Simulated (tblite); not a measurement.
## C7H15P: geometry relaxation (part 1 of 2)

- system: C7H15P, SMILES C=CPC(C)(C)CC
- method: GFN2-xTB geometry optimisation, gas phase (tblite 0.8.0)

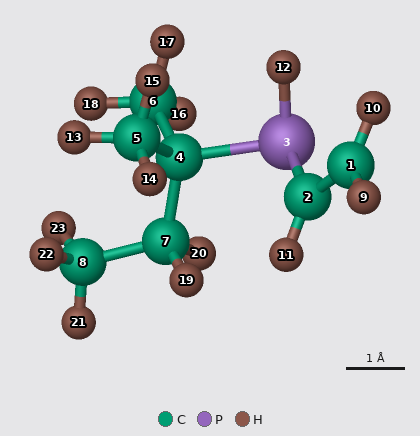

**Figure 1.** The structure as given in the input (ball-and-stick view, seen at a tilt; atoms are numbered from 1 in the order of the input).

The input:
```
{"job": {"kind": "relax", "xc": "GFN2-xTB", "basis": "xTB"}, "charge": 0, "multiplicity": 1}
C      3.498800    -0.931500    -0.312600
C      2.198700    -0.903900    -0.685100
P      1.370500     0.706300    -0.953000
C     -0.284000     0.495700    -0.022600
C     -0.009500     0.014100     1.431200
C     -0.950300     1.880900     0.036000
C     -1.169700    -0.513000    -0.801100
C     -2.549900    -0.756000    -0.204600
H      4.005200    -1.877100    -0.151600
H      4.069000    -0.025300    -0.164200
H      1.675800    -1.851300    -0.817100
H      2.035400     1.499200     0.002900
H     -0.926700     0.034100     2.038900
H      0.381600    -1.009900     1.448400
H      0.717900     0.667700     1.932300
H     -1.200900     2.247800    -0.951700
H     -0.286100     2.628600     0.508100
H     -1.870300     1.858900     0.627100
H     -0.668400    -1.485800    -0.859900
H     -1.296200    -0.167700    -1.825200
H     -3.097500    -1.484500    -0.818300
H     -2.499300    -1.161700     0.807200
H     -3.148900     0.161600    -0.176900
```

The first line tells a small driver script what to run in tblite; the rest is the geometry in Å.

Run on 1 CPU thread, shared host.

Run as:
```bash
OMP_NUM_THREADS=1 python <driver script> task.json out
```

What the program printed:
```
step      E/eV     max force
  0    -683.26340    1.768
  1    -683.31915    1.196
  2    -683.35405    0.474
  3    -683.38153    0.471
  4    -683.40013    0.391
  5    -683.41283    0.232
  6    -683.41686    0.162
  7    -683.41920    0.117
  8    -683.42103    0.100
  9    -683.42220    0.088
 10    -683.42288    0.074
 11    -683.42348    0.084
 12    -683.42419    0.084
 13    -683.42492    0.057
 14    -683.42553    0.055
 15    -683.42603    0.064
 16    -683.42649    0.069
 17    -683.42693    0.059
 18    -683.42733    0.044
 19    -683.42769    0.037
 20    -683.42799    0.040
 21    -683.42820    0.040
 22    -683.42838    0.045
 23    -683.42861    0.055
 24    -683.42895    0.065
 25    -683.42939    0.064
 26    -683.42982    0.053
 27    -683.43019    0.054
 28    -683.43057    0.048
 29    -683.43105    0.057
 30    -683.43164    0.065
 31    -683.43223    0.064
 32    -683.43276    0.057
 33    -683.43331    0.064
 34    -683.43398    0.072
 35    -683.43470    0.069
 36    -683.43533    0.064
 37    -683.43586    0.061
 38    -683.43639    0.063
 39    -683.43706    0.068
 40    -683.43786    0.063
 41    -683.43872    0.067
 42    -683.43958    0.082
 43    -683.44034    0.071
 44    -683.44078    0.043
 45    -683.44099    0.051
 46    -683.44111    0.058
 47    -683.44133    0.057
 48    -683.44174    0.069
 49    -683.44199    0.048
 50    -683.44220    0.022
 51    -683.44229    0.028
 52    -683.44243    0.040
 53    -683.44257    0.033
 54    -683.44269    0.026
 55    -683.44279    0.021
 56    -683.44290    0.038
 57    -683.44303    0.043
 58    -683.44316    0.029
 59    -683.44326    0.022
 60    -683.44334    0.026
 61    -683.44343    0.026
 62    -683.44352    0.025
 63    -683.44361    0.022
 64    -683.44367    0.014
 65    -683.44372    0.019
 66    -683.44378    0.018
 67    -683.44384    0.021
 68    -683.44389    0.020
 69    -683.44394    0.015
 70    -683.44398    0.023
 71    -683.44403    0.015
 72    -683.44407    0.015
 73    -683.44411    0.012
 74    -683.44413    0.009
```

Trajectory as extended XYZ (Å, eV, eV/Å), 10 of the 75 frames kept, from step=0 to step=74:
```
23
Properties=species:S:1:pos:R:3:forces:R:3 step=0 energy=-683.26340
C     3.4988   -0.9315   -0.3126   -1.2610  -0.2640  -0.3400
C     2.1987   -0.9039   -0.6851    1.3980   0.3760   1.0150
P     1.3705    0.7063   -0.9530   -0.5410  -0.3140  -0.6350
C    -0.2840    0.4957   -0.0226    0.0100  -0.1720   0.7360
C    -0.0095    0.0141    1.4312   -0.1500   0.0420  -0.1360
C    -0.9503    1.8809    0.0360    0.2320   0.1970   0.3420
C    -1.1697   -0.5130   -0.8011    0.2650   0.0000   0.2790
C    -2.5499   -0.7560   -0.2046   -0.4780   0.0110   0.0260
H     4.0052   -1.8771   -0.1516    0.0150   0.2450  -0.1060
H     4.0690   -0.0253   -0.1642   -0.0750  -0.1520   0.0000
H     1.6758   -1.8513   -0.8171   -0.0560   0.4630  -0.1500
H     2.0354    1.4992    0.0029   -0.0580  -0.3800   0.1390
H    -0.9267    0.0341    2.0389    0.2450   0.0140  -0.3010
H     0.3816   -1.0099    1.4484   -0.0590   0.2640  -0.0860
H     0.7179    0.6677    1.9323   -0.1690  -0.1610  -0.2490
H    -1.2009    2.2478   -0.9517    0.0310  -0.0400  -0.2120
H    -0.2861    2.6286    0.5081   -0.1790  -0.4160  -0.2020
H    -1.8703    1.8589    0.6271    0.1770  -0.1110  -0.0630
H    -0.6684   -1.4858   -0.8599    0.1210   0.1380   0.0790
H    -1.2962   -0.1677   -1.8252    0.0610   0.1920  -0.1210
H    -3.0975   -1.4845   -0.8183    0.1960   0.2110   0.1280
H    -2.4993   -1.1617    0.8072    0.0870   0.0790  -0.1250
H    -3.1489    0.1616   -0.1769    0.1890  -0.2200  -0.0170
23
Properties=species:S:1:pos:R:3:forces:R:3 step=8 energy=-683.42103
C     3.4845   -0.9284   -0.2988    0.0690   0.0250   0.0250
C     2.2006   -0.8679   -0.6197   -0.0720  -0.0190  -0.0670
P     1.3199    0.6782   -0.9874   -0.0270  -0.0340  -0.0810
C    -0.2906    0.4870   -0.0008   -0.0010  -0.0100   0.0760
C    -0.0129    0.0127    1.4244    0.0180  -0.0140   0.0170
C    -0.9414    1.8729    0.0406    0.0170  -0.0260  -0.0100
C    -1.1648   -0.5076   -0.7824    0.0030   0.0210   0.0220
C    -2.5543   -0.7537   -0.2012    0.0200  -0.0030  -0.0040
H     4.0070   -1.8663   -0.1739   -0.0600   0.0610  -0.0270
H     4.0727   -0.0345   -0.1515   -0.0430  -0.0430   0.0530
H     1.6519   -1.7798   -0.8295   -0.0190   0.0150   0.0390
H     1.9952    1.4245   -0.0182   -0.0100   0.0740   0.0430
H    -0.9278    0.0348    2.0172    0.0570  -0.0150  -0.0260
H     0.3830   -1.0024    1.4309   -0.0110   0.0350   0.0000
H     0.7146    0.6665    1.9077   -0.0340  -0.0340  -0.0240
H    -1.1817    2.2202   -0.9632    0.0200  -0.0220   0.0010
H    -0.2716    2.5984    0.5012    0.0230  -0.0230  -0.0120
H    -1.8579    1.8447    0.6277    0.0250   0.0150  -0.0160
H    -0.6426   -1.4665   -0.8386    0.0070  -0.0090   0.0030
H    -1.2730   -0.1350   -1.8054    0.0090   0.0080  -0.0120
H    -3.0837   -1.4756   -0.8199    0.0040   0.0000   0.0060
H    -2.4907   -1.1562    0.8069   -0.0080   0.0070  -0.0120
H    -3.1411    0.1608   -0.1780    0.0130  -0.0080   0.0030
23
Properties=species:S:1:pos:R:3:forces:R:3 step=16 energy=-683.42649
C     3.4682   -0.9215   -0.2970    0.0400   0.0110   0.0550
C     2.1873   -0.8590   -0.6281   -0.0200  -0.0210   0.0090
P     1.3084    0.6857   -0.9971    0.0020  -0.0460  -0.0230
C    -0.2874    0.4811    0.0027   -0.0150   0.0000   0.0350
C    -0.0053    0.0058    1.4249    0.0110  -0.0070   0.0150
C    -0.9312    1.8678    0.0394   -0.0050   0.0030  -0.0040
C    -1.1613   -0.5101   -0.7795   -0.0020   0.0010   0.0020
C    -2.5512   -0.7545   -0.2013    0.0060  -0.0040  -0.0010
H     3.9873   -1.8605   -0.1815   -0.0280   0.0120   0.0120
H     4.0532   -0.0326   -0.1209   -0.0070   0.0060  -0.0140
H     1.6389   -1.7743   -0.8221   -0.0250   0.0340  -0.0500
H     1.9737    1.4455   -0.0282    0.0200   0.0260   0.0070
H    -0.9186    0.0244    2.0187    0.0250  -0.0100  -0.0100
H     0.3918   -1.0080    1.4307    0.0080   0.0170  -0.0040
H     0.7191    0.6617    1.9074   -0.0010  -0.0220  -0.0070
H    -1.1655    2.2057   -0.9687    0.0040   0.0150  -0.0010
H    -0.2529    2.5885    0.4944    0.0060   0.0080  -0.0060
H    -1.8482    1.8533    0.6245    0.0000   0.0090   0.0060
H    -0.6395   -1.4689   -0.8371   -0.0010  -0.0180  -0.0020
H    -1.2646   -0.1322   -1.8014   -0.0110  -0.0140  -0.0170
H    -3.0800   -1.4762   -0.8201   -0.0080  -0.0020  -0.0020
H    -2.4914   -1.1558    0.8070    0.0030  -0.0020   0.0020
H    -3.1357    0.1611   -0.1786    0.0000   0.0010  -0.0040
23
Properties=species:S:1:pos:R:3:forces:R:3 step=25 energy=-683.42939
C     3.4500   -0.9170   -0.2751    0.0550   0.0030   0.0020
C     2.1766   -0.8522   -0.6337   -0.0080  -0.0070  -0.0190
P     1.3011    0.6909   -1.0061   -0.0030  -0.0380  -0.0520
C    -0.2869    0.4780    0.0033   -0.0220   0.0100   0.0320
C     0.0053   -0.0020    1.4228    0.0140  -0.0040   0.0120
C    -0.9239    1.8679    0.0401   -0.0190   0.0160  -0.0040
C    -1.1612   -0.5154   -0.7778   -0.0030   0.0040   0.0020
C    -2.5516   -0.7577   -0.2014    0.0020   0.0060   0.0110
H     3.9700   -1.8549   -0.1558   -0.0370  -0.0040   0.0110
H     4.0351   -0.0285   -0.0952   -0.0360  -0.0020   0.0210
H     1.6225   -1.7587   -0.8552    0.0350   0.0180   0.0020
H     1.9706    1.4643   -0.0502    0.0150   0.0000   0.0230
H    -0.9025    0.0070    2.0254    0.0160   0.0020  -0.0330
H     0.4089   -1.0133    1.4212   -0.0010   0.0130  -0.0110
H     0.7307    0.6531    1.9050   -0.0040  -0.0060  -0.0180
H    -1.1569    2.2058   -0.9681   -0.0060   0.0040  -0.0180
H    -0.2383    2.5860    0.4879    0.0140   0.0050   0.0120
H    -1.8397    1.8689    0.6264   -0.0110  -0.0250   0.0230
H    -0.6418   -1.4755   -0.8320    0.0150  -0.0170   0.0050
H    -1.2650   -0.1437   -1.8017    0.0010   0.0090  -0.0170
H    -3.0837   -1.4783   -0.8188    0.0050   0.0020  -0.0050
H    -2.4924   -1.1578    0.8070   -0.0010  -0.0060   0.0190
H    -3.1317    0.1600   -0.1797   -0.0190   0.0160   0.0030
23
Properties=species:S:1:pos:R:3:forces:R:3 step=33 energy=-683.43331
C     3.4234   -0.9079   -0.2382   -0.0030   0.0020   0.0450
C     2.1731   -0.8411   -0.6689   -0.0570  -0.0180   0.0240
P     1.2898    0.6968   -1.0407    0.0050  -0.0140  -0.0600
C    -0.2848    0.4803   -0.0056   -0.0010  -0.0020   0.0250
C     0.0308   -0.0096    1.4041    0.0180  -0.0100   0.0260
C    -0.9202    1.8704    0.0454    0.0030   0.0010  -0.0070
C    -1.1645   -0.5188   -0.7717   -0.0010   0.0020  -0.0110
C    -2.5555   -0.7563   -0.1936    0.0010   0.0040   0.0010
H     3.9217   -1.8528   -0.0845    0.0280   0.0440  -0.0310
H     3.9916   -0.0178   -0.0155   -0.0040  -0.0450   0.0170
H     1.6330   -1.7466   -0.9225    0.0220  -0.0120  -0.0170
H     1.9740    1.4686   -0.0940    0.0020   0.0190   0.0240
H    -0.8696   -0.0193    2.0168    0.0050   0.0190  -0.0170
H     0.4427   -1.0170    1.3832    0.0100   0.0010   0.0010
H     0.7568    0.6448    1.8850   -0.0030   0.0080  -0.0090
H    -1.1611    2.2128   -0.9596   -0.0260   0.0020  -0.0030
H    -0.2236    2.5822    0.4867    0.0020   0.0160   0.0150
H    -1.8279    1.8735    0.6452    0.0060  -0.0340  -0.0030
H    -0.6438   -1.4790   -0.8111    0.0030  -0.0230  -0.0090
H    -1.2663   -0.1621   -1.8009   -0.0190   0.0160  -0.0240
H    -3.0866   -1.4759   -0.8129   -0.0040  -0.0090  -0.0050
H    -2.5001   -1.1585    0.8143    0.0120   0.0080   0.0130
H    -3.1376    0.1603   -0.1729    0.0020   0.0260   0.0030
```

Cost: the GFN2-xTB geometry optimisation behind this (23 atoms in its input) needed 0.63 s (wall time) on one thread of Arm Neoverse V1, with a peak memory of 0.18 GiB. The machine was shared with other jobs.
